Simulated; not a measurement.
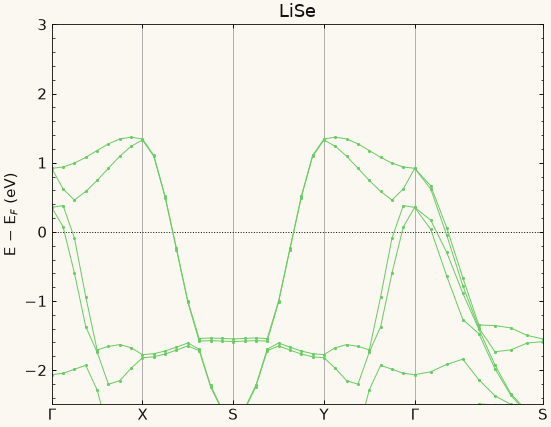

Band structure. Energies are counted from the Fermi level.

System: LiSe (slab), 4 atoms in the cell, antiPbO type, in a field of 0.2 V/Å along the normal.

```xyz
4
Lattice="3.3135 0.0000 0.0000 0.0000 3.3135 0.0000 0.0000 0.0000 31.2651" Properties=species:S:1:pos:R:3 pbc="T T T"
Li    0.0000    0.0000   15.0000
Li    1.6567    1.6567   15.0000
Se    0.0000    1.6567   16.8663
Se    1.6567    0.0000   13.1337
```

Method: DFT PBE+D3(BJ), scalar-relativistic, plane waves, PAW, no spin polarisation, 12×12×1 k mesh, Gaussian smearing of 0.1 eV.

Q: Metal, semiconductor or insulator?

A: A metal: 4 bands cross the Fermi level along this path.

Q: On which lines of the path do bands cross the Fermi level?

A: Bands cross the Fermi level on every line of the path.

Q: Which levels at Γ lie nearest to the Fermi level?

A: At Γ the nearest levels lie 2.07 eV below and 0.35 eV above the Fermi level.

Run time: the PBE+D3(BJ) single point behind this (4 atoms in its input) took 35 s of wall time on one thread (processor not recorded). Command: `dft run input.yaml --threads 1 --pin off --max-ram 3072MiB --backend cpu --events-out ev --progress --plain --runs-dir out`. The program was a development build.
